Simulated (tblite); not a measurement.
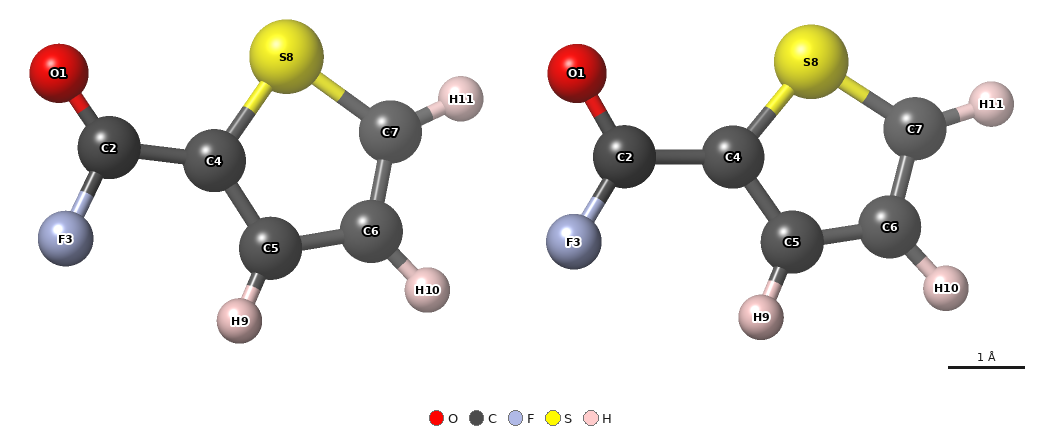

Two geometries of C5H3FOS, drawn at one scale. One is the start of a relaxation, the other its converged end. The picture is a ball-and-stick view, seen at a tilt.

All numbers below come from GFN2-xTB geometry optimisation, gas phase in tblite 0.8.0. 

Q: Which geometry has the lower energy?

A: The left one is the relaxed one. After 26 geometry steps the energy has fallen by 20.6 kcal/mol. The largest move after the best rigid fit is that of F3, 0.17 Å. By element the largest moves are F 0.17 Å, H 0.16 Å, C 0.14 Å, S 0.09 Å, O 0.03 Å. Near-neighbour distances that change, for instance: O1–C2 1.268 → 1.185 Å, C7–S8 1.644 → 1.708 Å, C5–C6 1.349 → 1.400 Å, C2–C4 1.477 → 1.439 Å. Among the angles between lasting bonds that change: F3–C2–C4 122.7° → 110.8°, O1–C2–C4 118.5° → 130.1°, C2–C4–S8 131.1° → 119.7°. The run took 0.14 s on 1 thread of Arm Neoverse V1, on a shared host.
